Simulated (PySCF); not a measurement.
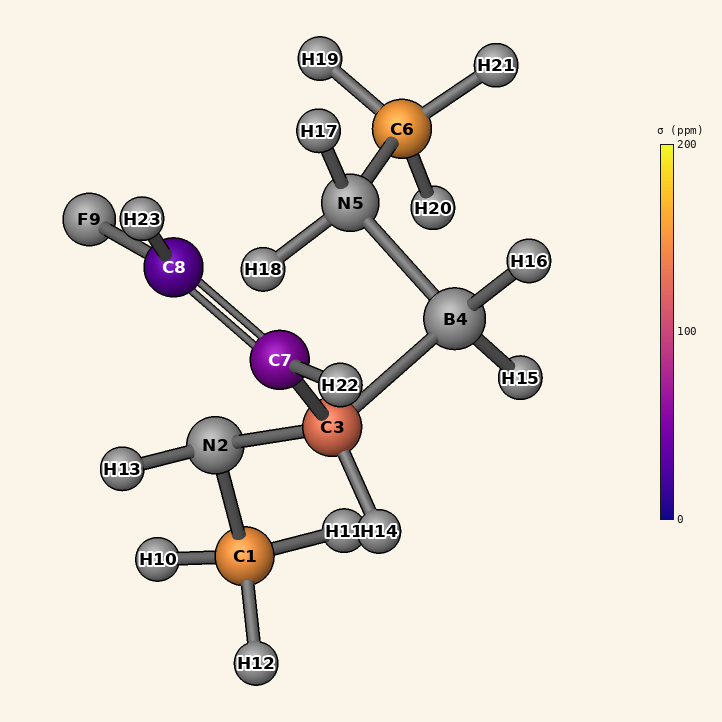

Atoms are coloured by their isotropic NMR shieldings (C only, the others grey). The computed structure is the end point of a GFN2-xTB optimisation. No frequency run is at hand to confirm it as a minimum. Level of theory: GIAO PBE0/pcSseg-1 NMR shielding, non-relativistic, gas phase (PySCF 2.14.0).

List the isotropic NMR shieldings of the C atoms.

| atom | σ (ppm) |
| --- | --- |
| C1 | 150.3 |
| C3 | 131.0 |
| C6 | 154.1 |
| C7 | 55.4 |
| C8 | 35.3 |

The geometry is semi-empirical. Around B such bond lengths and angles can be off by a tenth of an ångström or more and by several degrees, and values that hang on the shape move with them.

The PBE0/pcSseg-1 NMR shielding run behind this (23 atoms in its input) needed 53 s of wall time on one thread of Arm Neoverse V1, with a peak memory of 1.1 GiB. The host was shared, so the time is rough.
